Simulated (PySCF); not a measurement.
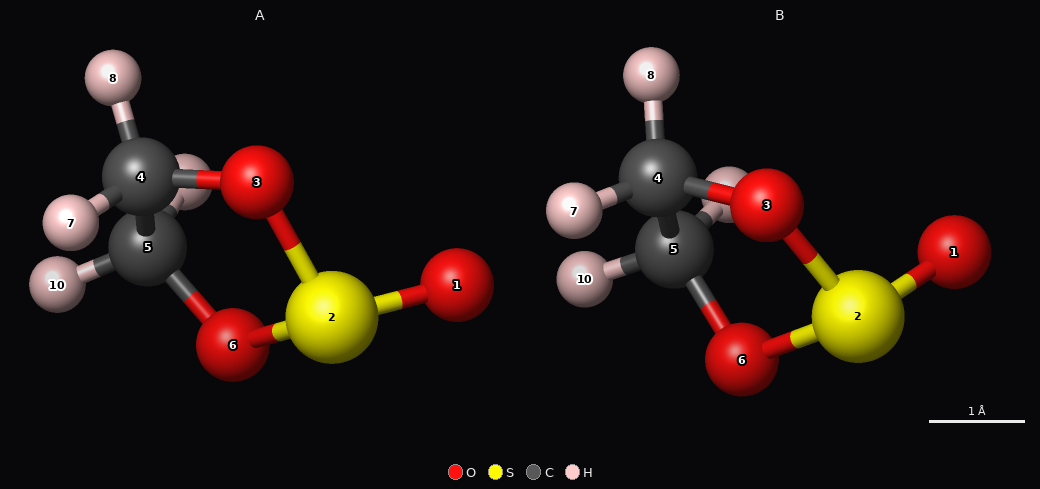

Two geometries of C₂H₄O₃S, drawn at one scale. One is the start of a relaxation, the other its converged end. The picture is a ball-and-stick view, seen from a free direction.

Theory: PySCF, PBE0-D3(BJ)/def2-SVP geometry optimisation, gas phase. 

Question: Which of the two is the end point?

Answer: Structure B is the relaxed one. The start comes from GFN2-xTB. Its atoms were then displaced at random by about 0.01 Å. The atom that moves furthest after the best rigid fit is an O atom (0.58 Å). Largest moves by element: O 0.58 Å, H 0.31 Å, S 0.09 Å, C 0.09 Å. Some distances before and after: C–O 1.349 → 1.421 Å, C–O 1.393 → 1.421 Å, O–S 1.694 → 1.666 Å, C–H 1.127 → 1.103 Å. Among the angles between lasting bonds that change: S–O–C 113.0° → 108.0°, O–S–O 111.8° → 108.4°, C–C–H 109.4° → 111.9°. Among other motions, torsion angles change about O–S by about 35°, O–S by about 30°, C–O by about 25°. Over 15 geometry steps the energy falls by 0.203 eV. The run took 48 s on 1 thread of Intel(R) Xeon(R) 6975P-C, with other jobs on the host.
